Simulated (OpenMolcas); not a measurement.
# GaGeH5 (SMILES [GaH2][GeH3]): a chain of runs

Aim: a single-point energy (HF/ANO-RCC-MB), then the energy (CASSCF(2,2)/ANO-RCC-VDZP), then an energy scan (CASPT2(2,2)/ANO-RCC-VDZP), then an energy scan (SC-NEVPT2(2,2)/ANO-RCC-VDZP), then the energy along one coordinate (MC-PDFT[tPBE](2,2)/ANO-RCC-VDZP) of GaGeH5. 

The calculation is run with OpenMolcas 26.06.

**1. The molecule**

The species is GaGeH5 (7 atoms), meant as a singlet with charge 0. As SMILES, `[GaH2][GeH3]`. The shape is that of a PBE0-D4/def2-TZVP optimisation.

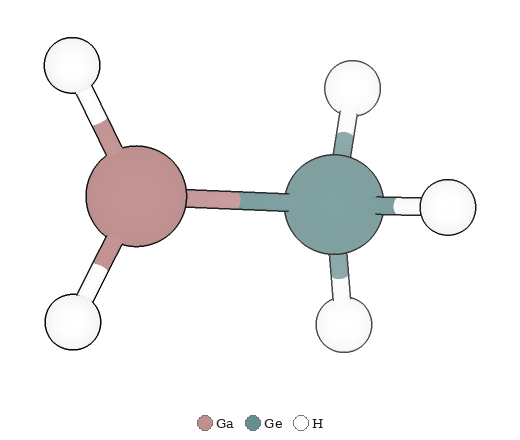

Viewed from a chosen angle; gallium pink, germanium teal, hydrogen white.

**2. A single-point energy at HF/ANO-RCC-MB (DKH2) (run 1)**

Input file struct.xyz:

```xyz
7

Ga    -0.366500    -1.359600     0.111400
Ge     0.277800     0.987900    -0.107400
H      0.529900    -2.354300     0.935000
H     -1.693000    -1.891700    -0.542800
H     -0.307500     1.657300    -1.364600
H     -0.246100     1.779800     1.109100
H      1.805500     1.180600    -0.140600
```

Input file step1.inp:

```
&gateway
 coord
 struct.xyz
 basis
 ANO-RCC-MB
 group
 NoSym

&seward

&scf
 prorbitals
 0

&localisation
 occupied
 freeze
 pipek-mezey

&localisation
 fileorb
 $Project.LocOrb
 virtual
 pipek-mezey
```

The run is started by

```console
$ export MOLCAS_MEM=1860
$ pymolcas step1.inp > step1.log
```

Output, shortened:

```text
--- Start Module: gateway ---
[...]
--- Stop Module: gateway /rc=_RC_ALL_IS_WELL_ ---
[...]
      Basis functions           41
[...]
       Convergence after   8 Iterations
[...]
::    Total SCF energy                              -4041.9807066822
[...]
      Total spin, S                                     0.0000000000
[...]
      Total electronic charge=   68.000000
      Total            charge=   -0.000000
[...]
      Dipole Moment (debye):
      Origin of the operator (angstrom)=   -0.0314   -0.1373   -0.0018
                   X= -1.4045E-01               Y= -5.5095E-01               Z=  3.2373E-02           Total=  5.6949E-01
      Quadrupole Moment (debye*angstrom):
[...]
--- Start Module: localisation ---
[...]
--- Stop Module: localisation /rc=_RC_ALL_IS_WELL_ ---
--- Start Module: localisation ---
[...]
--- Stop Module: localisation /rc=_RC_ALL_IS_WELL_ ---
[...]
```

It took 6 s on 1 thread of Arm Neoverse V1, shared host; peak memory 0.41 GiB.

**3. The energy at CASSCF(2,2)/ANO-RCC-VDZP (DKH2, RICD fitting) (run 2)**

struct.xyz is that of step 2.

Input file step2.input:

```
&GATEWAY
 Coord=struct.xyz
 Basis=ANO-RCC-MB
 Group=NoSym

&SEWARD

&RASSCF
 FileOrb=$CurrDir/step1.LocOrb
 Alter=2
 1 33 34
 1 35 38
 Spin=1
 Nactel=2 0 0
 Inactive=33
 Ras2=2
 OrbListing=Nothing
>>> COPY $Project.RunFile RUNFIL1
>>> COPY $Project.RasOrb INPORB

&GATEWAY
 Coord=struct.xyz
 Basis=ANO-RCC-VDZP
 Group=NoSym
 RICD

&SEWARD
>>> COPY $Project.RunFile RUNFIL2

&EXPBAS

&RASSCF
 FileOrb=$Project.ExpOrb
 Spin=1
 Nactel=2 0 0
 Inactive=33
 Ras2=2
 OrbListing=Nothing
 OrbAppear=Compact
```

The run is started by

```console
$ export MOLCAS_MEM=1860
$ pymolcas step2.input > step2.log
```

Output, shortened:

```text
--- Start Module: gateway ---
[...]
      Basis functions           41
[...]
      Number of active orbitals                  2
[...]
      Spin quantum number                      0.0
[...]
      Active orbitals                            2
[...]
      Number of CSFs                             3
[...]
      Number of root(s) required                 1
[...]
      Convergence after  8 iterations
[...]
      printout of CI-coefficients larger than  0.05 for root  1
      energy=   -4041.995427
      conf/sym  11     Coeff  Weight
             1  20   0.99282 0.98569
             3  02  -0.11961 0.01431
      Natural orbitals and occupation numbers for root  1
      sym 1:   1.971385   0.028615
      ************************************************************************************************************************
      *                                                    Final results                                                     *
[...]
::    RASSCF root number  1 Total energy:  -4041.99542708
[...]
      Basis functions           79
[...]
      Convergence after 11 iterations
[...]
::    RASSCF root number  1 Total energy:  -4042.06950716
[...]
      Total electronic charge=   68.000000
      Total            charge=   -0.000000
[...]
```

Wall time 16 s (1 thread of Arm Neoverse V1, shared host); peak memory 0.41 GiB.

**4. The energy along one coordinate at CASPT2(2,2)/ANO-RCC-VDZP (DKH2, RICD fitting, ipea shift 0.25 Eh, pt2 variant SS) (run 3)**

Input file step3.inp:

```
>>> COPY $CurrDir/step2.RasOrb $Project.RasOrb
>>> ForEach K in (1, 2, 3, 4, 5, 6, 7, 8, 9)
&GATEWAY
COORD=$CurrDir/point$K.xyz
BASIS=ANO-RCC-VDZP
GROUP=NoSym
RICD
&SEWARD
&RASSCF
FILEORB=$Project.RasOrb
SPIN=1
NACTEL=2 0 0
INACTIVE=33
RAS2=2
ORBLISTING=Nothing
ORBAPPEAR=Compact
&CASPT2
IMAGINARY=0.2
FROZEN=18
>>> EndDo
```

The run is started by

```console
$ export MOLCAS_MEM=1860
$ pymolcas step3.inp > step3.log
```

Output:

```text
--- Start Module: gateway ---

                                              &GATEWAY

                       available to each process: 1.9 GB of memory, 1 thread

++    Symmetry information:
      ---------------------

                    Character Table for C1

                             E
                    a        1  x, y, xy, Rz, z, xz, Ry, yz, Rx, I
--

++    Basis set information:
      ----------------------

      Basis set label: GA.ANO-RCC...5S4P2D.

      Electronic valence basis set:
      ------------------
      Associated Effective Charge  31.000000 au
      Associated Actual Charge     31.000000 au
      Nuclear Model: Point charge

      Shell  nPrim  nBasis  Cartesian Spherical Contaminant
         s      20       5        X
         p      17       4        X
         d      11       2                 X

      Basis set label: GE.ANO-RCC...5S4P2D.

      Electronic valence basis set:
      ------------------
      Associated Effective Charge  32.000000 au
      Associated Actual Charge     32.000000 au
      Nuclear Model: Point charge

      Shell  nPrim  nBasis  Cartesian Spherical Contaminant
         s      20       5        X
         p      17       4        X
         d      11       2                 X

      Basis set label: H.ANO-RCC...2S1P.

      Electronic valence basis set:
      ------------------
      Associated Effective Charge   1.000000 au
      Associated Actual Charge      1.000000 au
      Nuclear Model: Point charge

      Shell  nPrim  nBasis  Cartesian Spherical Contaminant
         s       8       2        X
         p       4       1        X
--

++    Molecular structure info:
      -------------------------

                    ************************************************
                    **** Cartesian Coordinates / bohr, angstrom ****
                    ************************************************

     Center  Label                x              y              z                     x              y              z
        1      GA1             -0.523377      -2.757035       0.365981             -0.276959      -1.458960       0.193669
        2      GE2              0.694174       1.679097      -0.047491              0.367341       0.888540      -0.025131
        3      H3               1.001366      -4.448982       1.766894              0.529900      -2.354300       0.935000
        4      H4              -3.030098      -3.762558      -0.870277             -1.603459      -1.991060      -0.460531
        5      H5              -0.411883       2.944080      -2.423254             -0.217959       1.557940      -1.282331
        6      H6              -0.295854       3.175571       2.251361             -0.156559       1.680440       1.191369
        7      H7               3.581108       2.043247      -0.110230              1.895041       1.081240      -0.058331

                    ***************************************
                    *    InterNuclear Distances / bohr    *
                    ***************************************

               1 GA1           2 GE2           3 H3            4 H4            5 H5            6 H6
    1 GA1      0.000000
    2 GE2      4.618729        0.000000
    3 H3       2.673964        6.398415        0.000000
    4 H4       2.970365        6.645208        4.866062        0.000000
    5 H5       6.347832        2.909948        8.614638        7.365174        0.000000
    6 H6       6.229144        2.916215        7.749278        8.084452        4.681782        0.000000
    7 H7       6.333742        2.910487        7.233790        8.831371        4.701655        4.678686

               7 H7
    7 H7       0.000000

                    *******************************************
                    *    InterNuclear Distances / angstrom    *
                    *******************************************

               1 GA1           2 GE2           3 H3            4 H4            5 H5            6 H6
    1 GA1      0.000000
    2 GE2      2.444126        0.000000
    3 H3       1.415001        3.385895        0.000000
    4 H4       1.571849        3.516493        2.575009        0.000000
    5 H5       3.359128        1.539878        4.558670        3.897482        0.000000
    6 H6       3.296321        1.543194        4.100741        4.278108        2.477492        0.000000
    7 H7       3.351672        1.540163        3.827957        4.673360        2.488009        2.475854

               7 H7
    7 H7       0.000000

                    **************************************
                    *    Valence Bond Angles / degree    *
                    **************************************
                          Atom centers                 Phi
                      3 H3       1 GA1      4 H4       119.02
                      5 H5       2 GE2      6 H6       106.95
                      5 H5       2 GE2      7 H7       107.76
                      6 H6       2 GE2      7 H7       106.83
--

            Nuclear Potential Energy            295.94494234 au

--- Stop Module: gateway /rc=_RC_ALL_IS_WELL_ ---
--- Module gateway spent 4 seconds ---

--- Start Module: seward ---

                                              &SEWARD

                       available to each process: 1.9 GB of memory, 1 thread

[... 135 lines left out ...]
      Convergence after  8 iterations
[... 12 lines left out ...]
      conf/sym  11     Coeff  Weight
[... 14 lines left out ...]
      RASSCF energy for state  1                  -4042.06052384
[... 42 lines left out ...]
      Dipole Moment (debye):
[... 128 lines left out ...]
      Imaginary shift                            0.20
[... 50 lines left out ...]
      Total energy:           -4042.6134752397
[... 283 lines left out ...]
                                         RASSCF iterations: Energy and convergence statistics
[... 22 lines left out ...]
      energy=   -4042.069507
[... 11 lines left out ...]
++    Final optimization conditions:
[... 17 lines left out ...]
      Von Neumann Entropy (Root   1) =  0.09766
[... 112 lines left out ...]
 ###    WARNING: User changed nr of frozen orbitals.                         ###
[... 88 lines left out ...]
      Reference energy:       -4042.0695069900
[... 219 lines left out ...]
      Nuclear repulsion energy =  293.45594594
[... 90 lines left out ...]
      printout of CI-coefficients larger than  0.05 for root  1
[... 9 lines left out ...]
      *                                                    Final results                                                     *
[... 19 lines left out ...]
::    RASSCF root number  1 Total energy:  -4042.06541331
[... 101 lines left out ...]
      Spin density orbitals for root   1 are written to the SPDORB.1 file
[... 97 lines left out ...]
  FINAL CASPT2 RESULT:
[... 30 lines left out ...]
::    CASPT2 Root  1     Total energy:  -4042.61262575
[... 277 lines left out ...]
      Note: transformation to natural orbitals
[... 8 lines left out ...]
      Natural orbitals and occupation numbers for root  1
[... 20 lines left out ...]
      Final state energy(ies):
[... 103 lines left out ...]
      Natural orbitals for root   1 are written to the RASORB.1 file
[... 72 lines left out ...]
 Compute H0 matrices for state    1
[... 33 lines left out ...]
      Reference weight:           0.89066
[... 289 lines left out ...]
      Convergence after 12 iterations
[... 12 lines left out ...]
      conf/sym  11     Coeff  Weight
[... 14 lines left out ...]
      RASSCF energy for state  1                  -4042.02131360
[... 42 lines left out ...]
      Dipole Moment (debye):
[... 125 lines left out ...]
      Imaginary shift                            0.20
[... 49 lines left out ...]
      Total energy:           -4042.5627488110
[... 285 lines left out ...]
                                         RASSCF iterations: Energy and convergence statistics
[... 22 lines left out ...]
      energy=   -4041.992233
[... 11 lines left out ...]
++    Final optimization conditions:
[... 17 lines left out ...]
      Von Neumann Entropy (Root   1) =  0.47602
[... 112 lines left out ...]
 ###    WARNING: User changed nr of frozen orbitals.                         ###
[... 86 lines left out ...]
      Reference energy:       -4041.9922328736
[... 218 lines left out ...]
      Nuclear repulsion energy =  287.88297329
[... 90 lines left out ...]
      printout of CI-coefficients larger than  0.05 for root  1
[... 9 lines left out ...]
      *                                                    Final results                                                     *
[... 19 lines left out ...]
::    RASSCF root number  1 Total energy:  -4041.96994885
[... 101 lines left out ...]
      Spin density orbitals for root   1 are written to the SPDORB.1 file
[... 96 lines left out ...]
  FINAL CASPT2 RESULT:
[... 30 lines left out ...]
::    CASPT2 Root  1     Total energy:  -4042.50765721
[... 277 lines left out ...]
      Note: transformation to natural orbitals
[... 8 lines left out ...]
      Natural orbitals and occupation numbers for root  1
[... 20 lines left out ...]
      Final state energy(ies):
[... 103 lines left out ...]
      Natural orbitals for root   1 are written to the RASORB.1 file
[... 72 lines left out ...]
 Compute H0 matrices for state    1
[... 32 lines left out ...]
      Reference weight:           0.89180
[... 292 lines left out ...]
      Convergence after 10 iterations
[... 12 lines left out ...]
      conf/sym  11     Coeff  Weight
[... 14 lines left out ...]
      RASSCF energy for state  1                  -4041.95378773
[... 42 lines left out ...]
      Dipole Moment (debye):
[... 51 lines left out ...]
      NBO located      1.004 non-bonded electrons on atom GE2
      NBO located      1.003 non-bonded electrons on atom GE2
      NBO located      0.998 non-bonded electrons on atom GE2
      NBO located      0.998 non-bonded electrons on atom GE2
      NBO located      0.999 non-bonded electrons on atom GE2
      NBO located      1.000 non-bonded electrons on atom GE2
      NBO located      1.000 non-bonded electrons on atom GE2
      NBO located      1.000 non-bonded electrons on atom GE2
      NBO located      1.000 non-bonded electrons on atom GE2
      NBO located      1.000 non-bonded electrons on atom GE2
      NBO located      1.000 non-bonded electrons on atom GE2
      NBO located      1.000 non-bonded electrons on atom GE2
      NBO located      1.000 non-bonded electrons on atom GE2
      The remaining    8.492 electrons are to be considered as diffuse
--

--

      Average orbitals are written to the RASORB file
      Natural orbitals for root   1 are written to the RASORB.1 file
      Spin density orbitals for root   1 are written to the SPDORB.1 file

--- Stop Module: rasscf /rc=_RC_ALL_IS_WELL_ ---
--- Module rasscf spent 2 seconds ---

--- Start Module: caspt2 ---

                                              &CASPT2

                       available to each process: 1.9 GB of memory, 1 thread

 ###############################################################################
 ###    WARNING: User changed nr of frozen orbitals.                         ###
 ###############################################################################

++    Wave function specifications:
      -----------------------------

      Number of closed shell electrons          30
      Number of electrons in active shells       2
      Max number of holes in RAS1 space          0
      Max number of electrons in RAS3 space      0
      Number of inactive orbitals               15
      Number of active orbitals                  2
      Number of secondary orbitals              44
      Spin quantum number                      0.0
      State symmetry                             1
      Number of CSFs                             3
      Number of CASSCF root(s) available         1
      CASPT2 state passed to geometry opt.       1
      A file JOBMIX will be created
      This is a CASSCF or RASSCF reference function
--

++    Orbital specifications:
      -----------------------

      Symmetry species                           1
                                                 a
      Frozen orbitals                           18
      Inactive orbitals                         15
      Active orbitals                            2
      Secondary orbitals                        44
      Deleted orbitals                           0
      Number of basis functions                 79
--

++    CASPT2 specifications:
      ----------------------

      Type of calculation                        SS-CASPT2
      Fock operator                              state-specific
      IPEA shift                                 0.25
      Real shift                                 0.00
      Imaginary shift                            0.20
      The input orbitals will be transformed to quasi-canonical
--

--------------------------------------------------------------------------------
 Estimated memory requirements:
  POLY3 :                   250070
  RHS:                      502484
  SIGMA :                   487600
  PRPCTL:                        0
 Available workspace:    232487836

++ CASPT2 computation for group   1

********************************************************************************
 Multi-State initialization phase begins for group   1
--------------------------------------------------------------------------------
********************************************************************************
 Compute H0 matrices for state    1
--------------------------------------------------------------------------------
--------------------------------------------------------------------------------
 H0 matrices have been computed.

********************************************************************************
  CASPT2 EQUATION SOLUTION
--------------------------------------------------------------------------------

  Total nr of CASPT2 parameters:
   Before reduction:      306143
   After  reduction:      299878

 Variance of |WF0>:       3.3436862139

 The contributions to the second order correlation energy in atomic units.
-----------------------------------------------------------------------------------------------------------------------------
  IT.      VJTU        VJTI        ATVX        AIVX        VJAI        BVAT        BJAT        BJAI        TOTAL       RNORM
-----------------------------------------------------------------------------------------------------------------------------
   1    -0.000000   -0.000019   -0.000000   -0.001984   -0.005543   -0.000059   -0.013710   -0.512690   -0.534004    0.000566
   2    -0.000000   -0.000019   -0.000000   -0.001998   -0.005545   -0.000059   -0.013714   -0.512696   -0.534031    0.000061
   3    -0.000000   -0.000019   -0.000000   -0.001998   -0.005545   -0.000059   -0.013714   -0.512696   -0.534031    0.000005
-----------------------------------------------------------------------------------------------------------------------------

  FINAL CASPT2 RESULT:

      Reference energy:       -4041.9537877283
      E2 (Non-variational):      -0.5340303828
      Shift correction:          -0.0017914820
      E2 (Variational):          -0.5358218648
      Total energy:           -4042.4896095931
      Residual norm:              0.0000006502
      Reference weight:           0.89229

      Contributions to the CASPT2 correlation energy
      Active & Virtual Only:         -0.0000589216
      One Inactive Excited:          -0.0157119006
      Two Inactive Excited:          -0.5182595607

++ Denominators, etc.
--------------------------------------------------------------------------------------------------------------
 Report on small energy denominators, large coefficients, and large energy contributions.
CASE  SYMM ACTIVE-MIX  NON-ACTIVE INDICES          DENOMINATOR     RHS VALUE       COEFFICIENT     CONTRIBUTION
VJTU     1  Mu1.0001  In1.033                       0.28514640      0.00000167      0.00062538      0.00000000
ATVX     1  Mu1.0001  Se1.036                       0.24664033     -0.00000254     -0.00000344      0.00000000
BJAIP    1  Se1.036 In1.030 Se1.036 In1.030         1.16110199      0.03240598     -0.02681462     -0.00086895
[... 4 lines of this table left out ...]
BJAIM    1  Se1.070 In1.025 Se1.071 In1.026         7.18509889      0.22165601     -0.03082550     -0.00683266
--

   (Skipping property calculation,
    use PROP keyword to activate)
--

  Total CASPT2 energies:
::    CASPT2 Root  1     Total energy:  -4042.48960959

  A NEW JOBIPH FILE NAMED 'JOBMIX' IS PREPARED.
********************************************************************************
--- Stop Module: caspt2 /rc=_RC_ALL_IS_WELL_ ---

>>> END FOREACH

.##################.
.# Happy landing! #.
.##################.

    Timing: Wall=92.25 User=81.52 System=10.60
```

It took 93 s on 1 thread of Arm Neoverse V1, shared host; peak memory 0.27 GiB.

The scan, from its lowest point:

| H3–Ga1 (Å) | energy (kJ/mol) |
| --- | --- |
| 1.415 | 15.3 |
| 1.572 | 0.0 |
| 1.729 | 17.5 |
| 1.965 | 69.8 |
| 2.279 | 148.5 |
| 2.672 | 230.5 |
| 3.144 | 293.1 |
| 3.773 | 328.8 |
| 4.716 | 340.5 |

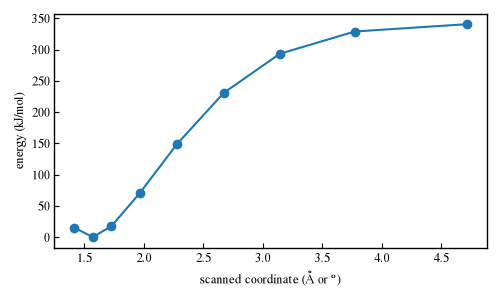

Energy along the scan.

[end of part 1 of 3]
